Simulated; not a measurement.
# Barriers and T(E) in Si/CoSi2

Wanted: barrier heights, local density of states and T(E) for Si/CoSi2. The semiconductor is Si diamond(111), undoped, with its far face capped by hydrogen, and the metal is CoSi2 fluorite(111) turned by 180 degrees (type B), in direct contact. After relaxation the nearest pair at the metal is Si–Si at 2.39 Å, along the normal. The common net has a side of 3.868 Å, which strains the semiconductor by +0.0 % and the metal by +2.1 %, against typed lattice constants near PBE's. The first steps treat the bulk crystals alone.

Method: PBE DFT, plane waves, PAW files, in the first sound run; inputs show where later runs differ.

### Step 1. The structure

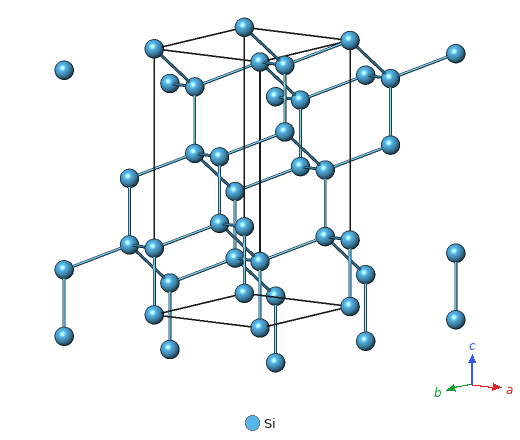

The cell as given, from a free direction (silicon blue). 2×2×1 cells are drawn. Bonds to atoms that aren't drawn are left out. Some periodic images of atoms are drawn too.

### Step 2. Layer spacing of the electrode, 6 atoms

The electrode is held to the junction's net and relaxed along the normal; its spacing is used for the ideal lead layers.

File input.yaml:

```yaml
crystal:
  lattice:
    - [3.868, 0.0, 0.0]
    - [-1.934, 3.3497862618, 0.0]
    - [0.0, 0.0, 9.474102032]
  atoms:
    - { symbol: Si, position: [0.0, 0.0, 0.0] }
    - { symbol: Si, position: [0.0, 0.0, 0.25] }
    - { symbol: Si, position: [0.3333333333, 0.6666666667, 0.3333333333] }
    - { symbol: Si, position: [0.3333333333, 0.6666666667, 0.5833333333] }
    - { symbol: Si, position: [0.6666666667, 0.3333333333, 0.6666666667] }
    - { symbol: Si, position: [0.6666666667, 0.3333333333, 0.9166666667] }
kpoints:
  mp_grid: { grid: [12, 12, 3] }
scf:
  occupations: { method: fermi_dirac, width: 0.1 }
  max_iter: 150
hamiltonian:
  xc: pbe
relax:
  f_tol: 0.01
  max_steps: 40
  cell: { fix: [a, b, angles] }
```

Command:

```
dft run input.yaml --threads 8 --pin off --max-ram 24576MiB --backend cpu --events-out ev --progress --plain --runs-dir out
```

Numbers of over 12 decimals in the logs are rounded to 6 here.

Output:

```text
Engine: dft, aarch64-unknown-linux-gnu
Pseudopotentials: kind: paw
Pseudopotential: Si, paw, valence charge 4, recommended cutoff 420 eV (normal), Si.paw
Functional definition: PBE
  parameter kappa = 0.804
  parameter beta = 0.066725
  exchange = pbe_x(kappa = kappa, mu = beta*pi^2/3)
  correlation = pbe_c(beta = beta)
Crystal: 6 atoms, lattice volume = 122.756 Å³
Basis set: ecut = 420 eV, 2431 PW (Γ), exchange–correlation on 54×54×128 points (8 copies of the dense FFT grid, shifted against one another)
Bands: 18, of which v1, the nominal top of the filled ones, is band 12 counted from 1 (11 counted from 0)
Symmetry: 36 space group operations
Space group: R-3m (ITA 166), of the structure as read, at distance tolerance 5.0e-5 Å
k-points: 50 of 432
Non-local potential: Si, projectors of the file, l = 0: 2, l = 1: 2, l = 2: 2
PAW form: soft (Blöchl's): semilocal exchange-correlation on the pseudo side does not see the compensation charge
PAW one-centre angular grid: Si, 110 points (default); XC on 64 Gauss nodes
Initial density: superposition of atomic densities (neutral atoms: chi_scale 0, normalization atom), corrected by the library's trained network
Initial wavefunctions: pseudopotential atomic-orbital guess
Functional: x = pbe(κ = 0.804, μ = 0.219515), c = pbe(β = 0.066725)
SCF iter   1: F=—  HF=-3814.860064 eV  |F-HF|=—  |Δ(HF+E_count)|=         —  Δρ=1.29e-3  dr2=1.36e-3  ethr=1.77e-3  ⟨swp⟩=6.6  Hψ=5602  notcnv=0
preconditioner: auto → Resta (q_TF=auto, 2.079 Å⁻¹)  ε∞=5.4  [insulator: Δε(μ)=0.737 eV  Ē_g=7.830 eV  σ=0.100 eV  W_gap=0.95  n_scr=24 (ndim 8)  ℏωp=16.4 eV  f_vac=0.000  D(μ)=0.04/eV (n_scr^D=0)  ε∞_Penn≈5.4]
SCF iter   2: F=—  HF=-3814.861012 eV  |F-HF|=—  |Δ(HF+E_count)|=   9.48e-4  Δρ=6.96e-4  dr2=4.14e-4  ethr=5.68e-6  ⟨swp⟩=2.3  Hψ=1814  notcnv=0
SCF iter   3: F=—  HF=-3814.861168 eV  |F-HF|=—  |Δ(HF+E_count)|=   1.56e-4  Δρ=8.37e-5  dr2=1.12e-5  ethr=1.73e-6  ⟨swp⟩=2.0  Hψ=1500  notcnv=0
SCF iter   4: F=—  HF=-3814.861179 eV  |F-HF|=—  |Δ(HF+E_count)|=   1.05e-5  Δρ=2.15e-5  dr2=9.43e-7  ethr=4.66e-8  ⟨swp⟩=2.0  Hψ=1500  notcnv=0
iter 5 did not close the SCF: its close was put off for the readings that it lacked (scf_convergence_deferred on its scf_iter line)
SCF iter   5: F=-3814.861179 eV  HF=-3814.861179 eV  |F-HF|=2.62e-8  |Δ(HF+E_count)|=   9.27e-7  Δρ=4.84e-6  dr2=1.59e-8  ethr=3.93e-9  ⟨swp⟩=2.0  Hψ=1496  notcnv=0
SCF iter   6: F=-3814.861179 eV  HF=-3814.861179 eV  |F-HF|=8.64e-11  |Δ(HF+E_count)|=   3.07e-8  Δρ=1.61e-6  dr2=2.12e-9  ethr=6.62e-11  ⟨swp⟩=2.1  Hψ=3021  notcnv=0
SCF 1 converged in 6 iterations: F = -3814.861179 eV  dr2 = 2.12e-9
  greatest PAW one-centre occupation: 0.633 electrons in one spin orbital (limit 2), on the Si atom at site 5 (counted from 0), in its partial waves of l = 0
relax step   1: F+E_penalty+E_count = -3814.86117947 eV  Δ(F+E_penalty+E_count) = +0.000e0 eV  max|allowed force component| = 7.205e-4 eV/Å  Δτ_max = 0.0000 Å  P = +0.003 GPa  Ω = 122.756 Å³  fix = [a, b, alpha, beta, gamma]  reactions: a +0.005, b +0.005 GPa  (6 SCF iters, dr2 threshold 1.00e-7 eV, accepted)
Initial density: handed on by an earlier stage of this run
Initial wavefunctions: pseudopotential atomic-orbital guess (no wavefunctions were taken with the density)
iter 1 solved again at ethr=5.58e-8 eV; its pass at ethr=3.10e-3 eV (dr2=1.34e-5 eV) is discarded
SCF iter   1: F=—  HF=-3814.861178 eV  |F-HF|=—  |Δ(HF+E_count)|=         —  Δρ=1.44e-6  dr2=1.24e-9  ethr=5.58e-8  ⟨swp⟩=3.2  Hψ=8277  notcnv=0
eigensolver tolerance schedule: the retry pair's looser diagonalisation over-reported the residual by 10795.03 of it (diagonalisation noise at 0.24 of the residual, at the tolerance the schedule requests for it); recorded, not acted on — ethr = c·dr2/N_el stays at c = 1.0e-1
preconditioner: auto → Resta (q_TF=auto, 2.079 Å⁻¹)  ε∞=5.4  [insulator: Δε(μ)=0.739 eV  Ē_g=7.831 eV  σ=0.100 eV  W_gap=0.95  n_scr=24 (ndim 8)  ℏωp=16.4 eV  f_vac=0.000  D(μ)=0.04/eV (n_scr^D=0)  ε∞_Penn≈5.4]
SCF iter   2: F=—  HF=-3814.861179 eV  |F-HF|=—  |Δ(HF+E_count)|=   1.73e-6  Δρ=1.12e-6  dr2=1.09e-9  ethr=5.17e-12  ⟨swp⟩=3.2  Hψ=2074  notcnv=0
SCF iter   3: F=—  HF=-3814.861179 eV  |F-HF|=—  |Δ(HF+E_count)|=  1.06e-10  Δρ=4.08e-7  dr2=1.47e-10  ethr=4.54e-12  ⟨swp⟩=2.0  Hψ=1247  notcnv=0
SCF iter   4: F=-3814.861179 eV  HF=-3814.861179 eV  |F-HF|=1.36e-12  |Δ(HF+E_count)|=  3.59e-11  Δρ=1.71e-8  dr2=1.73e-13  ethr=1.00e-12  ⟨swp⟩=4.0  Hψ=2907  notcnv=0
SCF 2 converged in 4 iterations: F = -3814.861179 eV  dr2 = 1.73e-13
relax step   2: F+E_penalty+E_count = -3814.86117947 eV  Δ(F+E_penalty+E_count) = -2.924e-10 eV  max|allowed force component| = 7.204e-4 eV/Å  Δτ_max = 0.0000 Å  P = +0.003 GPa  Ω = 122.756 Å³  fix = [a, b, alpha, beta, gamma]  reactions: a +0.005, b +0.005 GPa  stress off target by 1.20e-3 GPa on what of the cell is left free  SCF on the basis re-selected at this cell (its energy is not comparable with the rows above)  (4 SCF iters)
basis re-selected at this cell: Δ(F+E_penalty+E_count) = -2.924e-10 eV, ΔP = +0.000 GPa vs the last step (what re-selecting the basis moved, of the pressure what is left beyond the Pulay correction that the steps carried, after the strain that the cell walked since its last selection, with what the two solves' SCF thresholds leave and, on support functions, any second-order correction that the steps lacked; it is no  [...]
SCF converged after 4 iterations
Free energy (F): -3814.861179 eV
Harris-Foulkes:  -3814.861179 eV  (|F-HF|=1.36e-12)
Internal energy: -3814.858964 eV  (E = F + TS)
E sigma→0 (E₀):  -3814.860071 eV
Entropy (-TS):   -0.002216 eV (-0.369 meV/atom)
Fermi energy:    6.322458 eV
--- Per-component energies (eV) ---
  E_band       = 24.043848
  E_kinetic    = 240.400167
  E_local      = -168.417913  (includes V_loc(G=0)·N_el)
  E_nonlocal   = 155.251767
  E_hartree    = 45.515315
  E_xc         = -330.364243
  E_vxc        = -279.456073  (∫ρ·V_xc dr)
  E_paw        = -3076.584018  (= ΣΔE_a)
  E_vpaw       = -14.764767  (= ΣTr[D̂ρ^β])
  E_aug_tail   = 0.000038  (compensation charges beyond the density's cutoff)
  E_ewald      = -680.660077
  E_smearing   = -0.002216  (= −TS)
  E_closure    = 0.000000  (closes the sum)
  Σ components = -3814.861179   (vs F -3814.861179, Δ=0.00e0)
--- Forces (eV/Å), atoms counted from 1 ---
  atom   1  Si    -0.00000000     0.00000000    -0.00072036
  atom   2  Si     0.00000000    -0.00000000     0.00072036
  atom   3  Si     0.00000000     0.00000000    -0.00072036
  atom   4  Si     0.00000000    -0.00000000     0.00072036
  atom   5  Si    -0.00000000     0.00000000    -0.00072036
  atom   6  Si    -0.00000000    -0.00000000     0.00072036
  max |Σ_I F_I| component: 3.70e-17 eV/Å
--- Stress (GPa, compression-positive) ---
        0.004993      -0.000000       0.000000
        0.000000       0.004993       0.000000
        0.000000      -0.000000      -0.001198
  P = ⅓ Tr σ = 0.0029 GPa (0.029 kbar)
--- Relaxed structure (1 steps of the walk, 1 accepted, 1 SCFs on fresh bases) ---
  F+E_penalty+E_count = -3814.86117947 eV   max|allowed force component| = 7.204e-4 eV/Å   (the final SCF, on the basis selected at the relaxed cell)
  cell:  # Å, volume = 122.7557 Å³
    - [3.868000, 0.0, 0.0]
    - [-1.934000, 3.349786, 0.0]
    - [0.0, 0.0, 9.474102032]
  atoms:
    - { symbol: Si, position: [0.0, 0.0, 0.0] }
    - { symbol: Si, position: [0.0, 0.0, 0.250000] }
    - { symbol: Si, position: [0.333333, 0.666667, 0.333333] }
    - { symbol: Si, position: [0.333333, 0.666667, 0.583333] }
    - { symbol: Si, position: [0.666667, 0.333333, 0.666667] }
    - { symbol: Si, position: [0.666667, 0.333333, 0.916667] }
```

Wall time 1.6 s (8 threads of Arm Neoverse V2, shared host); peak memory 0.52 GiB.

Little changed from the start: no atom moved by 0.005 Å and no cell edge by 0.1 %.

Numbers from this step:

```yaml
free_energy: -3814.8612 eV
fermi_energy: 6.322 eV
pressure: 0.002930 GPa
```

### Step 3. Layer spacing of the electrode, 9 atoms

System of this step: CoSi2. The structure is trigonal, space group R-3m (No. 166). The conventional cell has a = 3.868 Å, b = 3.868 Å, c = 9.150 Å, α = 90.00°, β = 90.00°, γ = 120.00°. Si has 4 Co at 2.29 to 2.36 Å nearest. Co has 8 Si at 2.29 to 2.36 Å nearest. Farther neighbours are not listed.

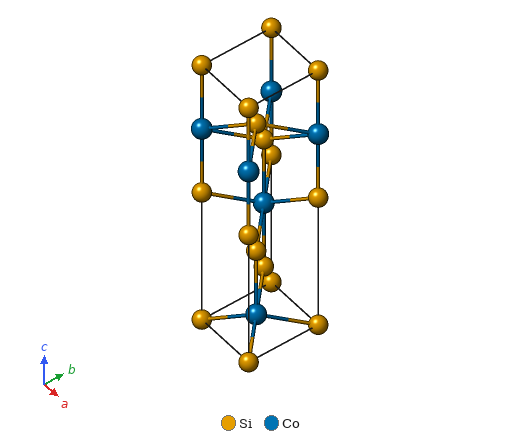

The cell of this step (silicon orange, cobalt blue). Bonds to atoms that aren't drawn are left out. Some periodic images of atoms are drawn too.

The electrode is held to the junction's net and relaxed along the normal; its spacing is used for the ideal lead layers.

input.yaml, the sections that differ from step 2:

```yaml
crystal:
  lattice:
    - [3.868, 0.0, 0.0]
    - [-1.934, 3.3497862618, 0.0]
    - [0.0, 0.0, 9.150208531]
  atoms:
    - { symbol: Si, position: [0.0, 0.0, 0.0] }
    - { symbol: Co, position: [0.6666666667, 0.3333333333, 0.0833333333] }
    - { symbol: Si, position: [0.3333333333, 0.6666666667, 0.1666666667] }
    - { symbol: Si, position: [0.6666666667, 0.3333333333, 0.3333333333] }
    - { symbol: Co, position: [0.3333333333, 0.6666666667, 0.4166666667] }
    - { symbol: Si, position: [0.0, 0.0, 0.5] }
    - { symbol: Si, position: [0.3333333333, 0.6666666667, 0.6666666667] }
    - { symbol: Co, position: [0.0, 0.0, 0.75] }
    - { symbol: Si, position: [0.6666666667, 0.3333333333, 0.8333333333] }
# kpoints, scf, hamiltonian, relax: as in step 2
```

Output:

```text
[...]
Crystal: 9 atoms, lattice volume = 118.559 Å³
Basis set: ecut = 420 eV, 2311 PW (Γ), exchange–correlation on 54×54×128 points (8 copies of the dense FFT grid, shifted against one another)
Bands: 47, of which v1, the nominal top of the filled ones, is band 38 counted from 1 (37 counted from 0)
Symmetry: 36 space group operations
[...]
k-points: 50 of 432
[...]
SCF iter   1: F=—  HF=-19197.470498 eV  |F-HF|=—  |Δ(HF+E_count)|=         —  Δρ=3.88e-3  dr2=1.90e-2  ethr=1.77e-3  ⟨swp⟩=7.5  Hψ=9966  notcnv=0  defer=7
[...]
SCF iter   8: F=-19197.470920 eV  HF=-19197.470920 eV  |F-HF|=2.99e-8  |Δ(HF+E_count)|=   2.03e-7  Δρ=6.69e-6  dr2=3.59e-8  ethr=1.33e-10  ⟨swp⟩=4.1  Hψ=7735  notcnv=0
SCF 1 converged in 8 iterations: F = -19197.470920 eV  dr2 = 3.59e-8
[...]
relax step   1: F+E_penalty+E_count = -19197.47092033 eV  Δ(F+E_penalty+E_count) = +0.000e0 eV  max|allowed force component| = 3.443e-1 eV/Å  Δτ_max = 0.0000 Å  P = -4.131 GPa  Ω = 118.559 Å³  fix = [a, b, alpha, beta, gamma]  reactions: a -7.587, b -7.587 GPa  (8 SCF iters, dr2 threshold 1.00e-7 eV, accepted)
Crystal: 9 atoms, lattice volume = 118.623 Å³
[...]
SCF iter   6: F=-19197.490106 eV  HF=-19197.490106 eV  |F-HF|=9.97e-10  |Δ(HF+E_count)|=   1.99e-9  Δρ=1.77e-6  dr2=4.23e-9  ethr=4.37e-11  ⟨swp⟩=1.5  Hψ=7055  notcnv=0
SCF 2 converged in 6 iterations: F = -19197.490106 eV  dr2 = 4.23e-9
relax step   2: F+E_penalty+E_count = -19197.49010638 eV  Δ(F+E_penalty+E_count) = -1.919e-2 eV  max|allowed force component| = 2.098e-1 eV/Å  Δτ_max = 0.0110 Å  P = -4.322 GPa  Ω = 118.623 Å³  energy of the carried Pulay correction = -2.711e-5 eV  fix = [a, b, alpha, beta, gamma]  reactions: a -7.272, b -7.272 GPa  (6 SCF iters, dr2 threshold 9.00e-7 eV, accepted)
Crystal: 9 atoms, lattice volume = 118.564 Å³
[...]
SCF iter   6: F=-19197.501669 eV  HF=-19197.501669 eV  |F-HF|=5.42e-10  |Δ(HF+E_count)|=   3.47e-9  Δρ=2.41e-6  dr2=6.82e-9  ethr=6.41e-11  ⟨swp⟩=1.9  Hψ=6971  notcnv=0
SCF 3 converged in 6 iterations: F = -19197.501669 eV  dr2 = 6.82e-9
relax step   3: F+E_penalty+E_count = -19197.50166889 eV  Δ(F+E_penalty+E_count) = -1.156e-2 eV  max|allowed force component| = 4.024e-3 eV/Å  Δτ_max = 0.0186 Å  P = -4.326 GPa  Ω = 118.564 Å³  energy of the carried Pulay correction = -2.219e-6 eV  fix = [a, b, alpha, beta, gamma]  reactions: a -6.617, b -6.617 GPa  (6 SCF iters, dr2 threshold 9.00e-7 eV, accepted)
[...]
relax step   4: F+E_penalty+E_count = -19197.50170314 eV  Δ(F+E_penalty+E_count) = -3.425e-5 eV  max|allowed force component| = 3.710e-4 eV/Å  Δτ_max = 0.0002 Å  P = -4.420 GPa  Ω = 118.633 Å³  energy of the carried Pulay correction = -3.125e-5 eV  fix = [a, b, alpha, beta, gamma]  reactions: a -6.654, b -6.654 GPa  (6 SCF iters, dr2 threshold 1.65e-7 eV, accepted)
[...]
relax step   5: F+E_penalty+E_count = -19197.50173778 eV  Δ(F+E_penalty+E_count) = -3.464e-5 eV  max|allowed force component| = 3.696e-4 eV/Å  Δτ_max = 0.0000 Å  P = -4.420 GPa  Ω = 118.633 Å³  fix = [a, b, alpha, beta, gamma]  reactions: a -6.655, b -6.655 GPa  stress off target by 5.11e-2 GPa on what of the cell is left free  SCF on the basis re-selected at this cell (its energy is not comparable with the rows above)  (8 SCF iters)
[...]
relax step   6: F+E_penalty+E_count = -19197.50173221 eV  Δ(F+E_penalty+E_count) = +5.572e-6 eV  max|allowed force component| = 1.299e-4 eV/Å  Δτ_max = 0.0001 Å  P = -4.446 GPa  Ω = 118.652 Å³  energy of the carried Pulay correction = -8.356e-6 eV  fix = [a, b, alpha, beta, gamma]  reactions: a -6.668, b -6.668 GPa  (6 SCF iters, dr2 threshold 6.53e-9 eV, accepted)
[...]
SCF iter   8: F=-19197.501742 eV  HF=-19197.501742 eV  |F-HF|=0.00e0  |Δ(HF+E_count)|=    0.00e0  Δρ=8.26e-9  dr2=2.95e-14  ethr=1.00e-12  ⟨swp⟩=1.0  Hψ=4900  notcnv=0
SCF 7 converged in 8 iterations: F = -19197.501742 eV  dr2 = 2.95e-14
relax step   7: F+E_penalty+E_count = -19197.50174206 eV  Δ(F+E_penalty+E_count) = -9.850e-6 eV  max|allowed force component| = 1.303e-4 eV/Å  Δτ_max = 0.0000 Å  P = -4.446 GPa  Ω = 118.652 Å³  fix = [a, b, alpha, beta, gamma]  reactions: a -6.668, b -6.668 GPa  stress off target by 2.48e-3 GPa on what of the cell is left free  SCF on the basis re-selected at this cell (its energy is not comparable with the rows above)  (8 SCF iters)
[...]
SCF converged after 8 iterations
Free energy (F): -19197.501742 eV
[...]
Internal energy: -19197.399586 eV  (E = F + TS)
E sigma→0 (E₀):  -19197.450664 eV
Entropy (-TS):   -0.102156 eV (-11.351 meV/atom)
Fermi energy:    12.410758 eV
[...]
--- Forces (eV/Å), atoms counted from 1 ---
  atom   1  Si    -0.00000000     0.00000000     0.00013028
  atom   2  Co     0.00000000    -0.00000000    -0.00000000
  atom   3  Si    -0.00000000    -0.00000000    -0.00013028
  atom   4  Si     0.00000000     0.00000000     0.00013028
  atom   5  Co    -0.00000000    -0.00000000     0.00000000
  atom   6  Si    -0.00000000    -0.00000000    -0.00013028
  atom   7  Si     0.00000000     0.00000000     0.00013028
  atom   8  Co     0.00000000     0.00000000     0.00000000
  atom   9  Si     0.00000000    -0.00000000    -0.00013028
  max |Σ_I F_I| component: 4.93e-17 eV/Å
--- Stress (GPa, compression-positive) ---
       -6.668028      -0.000000      -0.000000
        0.000000      -6.668028      -0.000000
       -0.000000       0.000000      -0.002480
  P = ⅓ Tr σ = -4.4462 GPa (-44.462 kbar)
--- Relaxed structure (5 steps of the walk, 5 accepted, 2 SCFs on fresh bases) ---
[...]
cell:  # Å, volume = 118.6521 Å³
    - [3.868000, 0, 0]
    - [-1.934000, 3.349786, 0]
    - [0, 0, 9.157397]
  atoms:
    - { symbol: Si, position: [5.615654941234103e-19, 0, 0.00320728] }
    - { symbol: Co, position: [0.666667, 0.333333, 0.083333] }
    - { symbol: Si, position: [0.333333, 0.666667, 0.163459] }
    - { symbol: Si, position: [0.666667, 0.333333, 0.336541] }
    - { symbol: Co, position: [0.333333, 0.666667, 0.416667] }
    - { symbol: Si, position: [-5.615654941234104e-19, 0, 0.496793] }
    - { symbol: Si, position: [0.333333, 0.666667, 0.669874] }
    - { symbol: Co, position: [0, 0, 0.75] }
    - { symbol: Si, position: [0.666667, 0.333333, 0.830126] }
```

It took 14 s on 8 threads; peak memory 0.73 GiB; 1.7 min of CPU time.

This run has no spin polarisation, although Co can carry a moment.

The steps of the relaxation:

| step | energy less that of the first step (eV) | largest force component (eV/Å) | pressure (GPa) | volume (Å³) |
| --- | --- | --- | --- | --- |
| 1 | 0.0000 | 0.3443 | -4.13 | 118.56 |
| 2 | -0.0192 | 0.2098 | -4.32 | 118.62 |
| 3 | -0.0307 | 0.0040 | -4.33 | 118.56 |
| 4 | -0.0308 | 0.0004 | -4.42 | 118.63 |
| 5* | -0.0308 | 0.0004 | -4.42 | 118.63 |
| 6 | -0.0308 | 0.0001 | -4.45 | 118.65 |
| 7* | -0.0308 | 0.0001 | -4.45 | 118.65 |

Relaxation steps marked * repeat the geometry before them on a plane-wave basis chosen anew for their cell, so energy and pressure can jump there.

The run keeps the 36 symmetry operations that it works with, so distortions that break them were not tested.

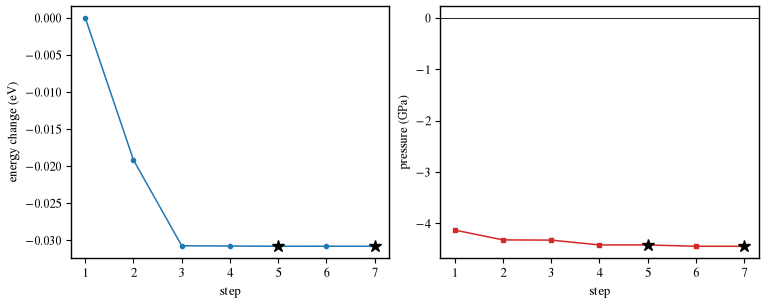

Energy and pressure along the relaxation. Stars mark steps on a basis chosen anew.

| conventional cell, symmetrised | before | after | change |
| --- | --- | --- | --- |
| a (Å) | 3.868 | 3.868 | -0.0 % |
| b (Å) | 3.868 | 3.868 | -0.0 % |
| c (Å) | 9.150 | 9.157 | +0.1 % |
| volume (Å³/atom) | 13.17 | 13.18 | +0.1 % |

The atoms that moved most (Å, as changes of fractional coordinates times the final cell):

| atom | dx | dy | dz | length |
| --- | --- | --- | --- | --- |
| Si4 | 0.000 | 0.000 | 0.029 | 0.029 |
| Si3 | 0.000 | 0.000 | -0.029 | 0.029 |
| Si1 | 0.000 | 0.000 | 0.029 | 0.029 |
| Si6 | 0.000 | 0.000 | -0.029 | 0.029 |
| Si7 | 0.000 | 0.000 | 0.029 | 0.029 |
| Si9 | 0.000 | 0.000 | -0.029 | 0.029 |

Final coordinates:

```cif
data_structure
_symmetry_space_group_name_H-M 'P 1'
_symmetry_Int_Tables_number 1
_cell_length_a 3.8680
_cell_length_b 3.8680
_cell_length_c 9.1574
_cell_angle_alpha 90.000
_cell_angle_beta 90.000
_cell_angle_gamma 120.000
_cell_volume 118.65
loop_
_atom_site_label
_atom_site_type_symbol
_atom_site_fract_x
_atom_site_fract_y
_atom_site_fract_z
_atom_site_occupancy
Si1 Si 0.00000 0.00000 0.00321 1
Co2 Co 0.66667 0.33333 0.08333 1
Si3 Si 0.33333 0.66667 0.16346 1
Si4 Si 0.66667 0.33333 0.33654 1
Co5 Co 0.33333 0.66667 0.41667 1
Si6 Si 0.00000 0.00000 0.49679 1
Si7 Si 0.33333 0.66667 0.66987 1
Co8 Co 0.00000 0.00000 0.75000 1
Si9 Si 0.66667 0.33333 0.83013 1
```

Numbers from this step:

```
free energy  : -19197.5017 eV
Fermi energy : 12.41 eV
pressure     : -4.446 GPa
```

The relaxation ends with a largest force component of 1.3e-4 eV/Å.

[end of part 1 of 5]

[Logs are printed without paths, hosts, clocks, repeated set-up lines and the standing remarks that a program may print on its own settings, such as how far it seeks lower states.]

[Hosts, paths, dates, database ids (printed as entryN), source tags and the programs' standing remarks are cut or masked in the printed files.]
